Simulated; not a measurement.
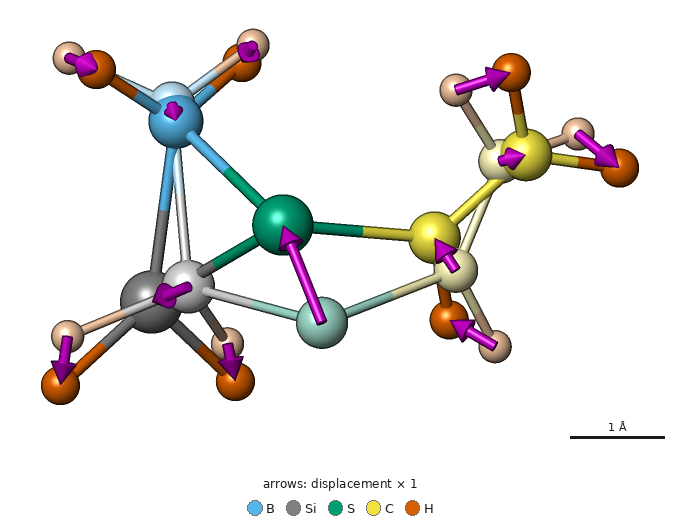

This is a relaxation of C₂H₇BSSi (coarse preliminary run). The starting structure is drawn faded, the final one solid; purple arrows show the displacements, at their true length. The two geometries are superimposed by the best rigid fit.

Style: ball-and-stick. Shown face on.

The start comes from a force field.

All numbers below come from RKS PBE-D4/def2-SVP.

Input
```yaml
crystal:
  periodic: [false, false, false]
  atoms:
    - {symbol: B, position_ang: [0.314300, 1.746900, 0.749200]}
    - {symbol: Si, position_ang: [-1.344800, 0.749800, 0.414100]}
    - {symbol: S, position_ang: [-1.006600, -1.322200, 0.824700]}
    - {symbol: C, position_ang: [0.081400, -1.549500, -0.648100]}
    - {symbol: C, position_ang: [1.337900, -1.467400, -0.623500]}
    - {symbol: H, position_ang: [1.248800, 1.580900, 0.122600]}
    - {symbol: H, position_ang: [0.285600, 2.655100, 1.549400]}
    - {symbol: H, position_ang: [-2.371600, 1.260200, 1.290500]}
    - {symbol: H, position_ang: [-1.755700, 0.925200, -0.944100]}
    - {symbol: H, position_ang: [-0.487900, -1.806100, -1.553300]}
    - {symbol: H, position_ang: [1.836700, -1.222200, 0.343000]}
    - {symbol: H, position_ang: [1.938800, -1.605800, -1.490600]}
basis:
  gaussian: {orbitals: def2-SVP}
hamiltonian: {xc: pbe, dispersion: d4}
relax: {f_tol: 0.03, max_steps: 200}
```

Command:
```bash
dft run in.yaml --threads 4 --pin off --events-out ev --progress --plain --max-ram 10444MiB
```

### Which element moves most?

Sulfur: up to 1.18 Å, against 0.75 Å for hydrogen.

### Describe the change and its energy.

The largest move after the best rigid fit is that of S3, 1.18 Å. Largest moves by element: S 1.18 Å, H 0.75 Å, Si 0.60 Å, C 0.43 Å, B 0.22 Å. Some distances before and after: B1–S3 3.342 → 2.055 Å, Si2–S3 2.139 → 2.291 Å, C4–C5 1.259 → 1.342 Å, B1–H6 1.137 → 1.214 Å. Bond angles that change, for instance: B1–Si2–S3 109.0° → 57.1°, B1–Si2–H8 108.5° → 126.1°, B1–Si2–H9 110.0° → 124.4°. Among other motions, groups turn about S3–C4 by about 55°, Si2–S3 by about 30°. The energy falls by 1.120 eV in 14 accepted moves (15 points after the start). The largest force component goes from 6.3 to 0.02 eV/Å. The line search rejected the trial step at point 10 of the run, counted from 0.

Cost: the run behind this (12 atoms in its input) needed 21 s of wall time on 4 threads of Intel Xeon Platinum 8488C. The host was shared with other jobs. The program was a development build.
